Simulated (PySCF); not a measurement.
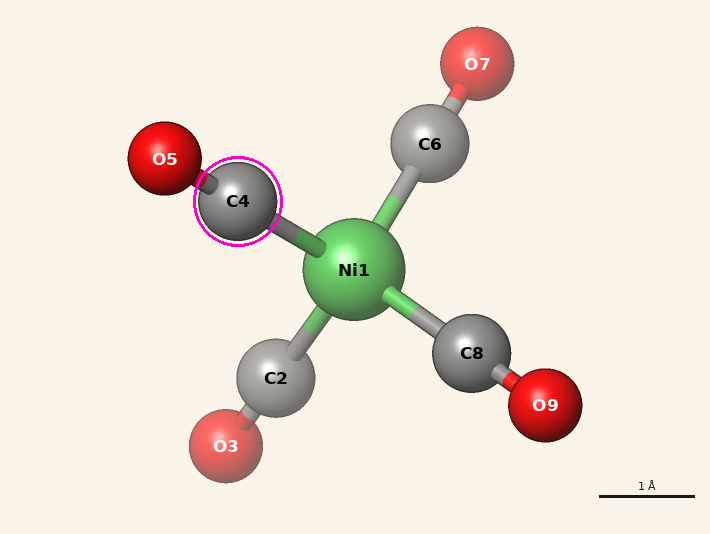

Orthographic view. Distant atoms are faded towards the background colour. Charge 0, singlet. Computed geometry: PBE0-D3(BJ)/def2-SVP optimisation. No frequency run is at hand to confirm it as a minimum.

### Which atoms are bonded to the circled atom?

The circled atom is C4; it is bonded to Ni1, O5.

### What is the shortest path along bonds from the circled atom to O9?

C4–Ni1–C8–O9, 3 bonds; through space the two are 3.92 Å apart.

### Of Ni1 and C4, which is nearer the viewer?

C4; the bond to Ni1 points away from the viewer, so it looks shorter than its 1.81 Å.

The PBE0-D3(BJ)/def2-SVP geometry optimisation behind this (9 atoms in its input) took 63 s (wall time) on one thread (processor not recorded).
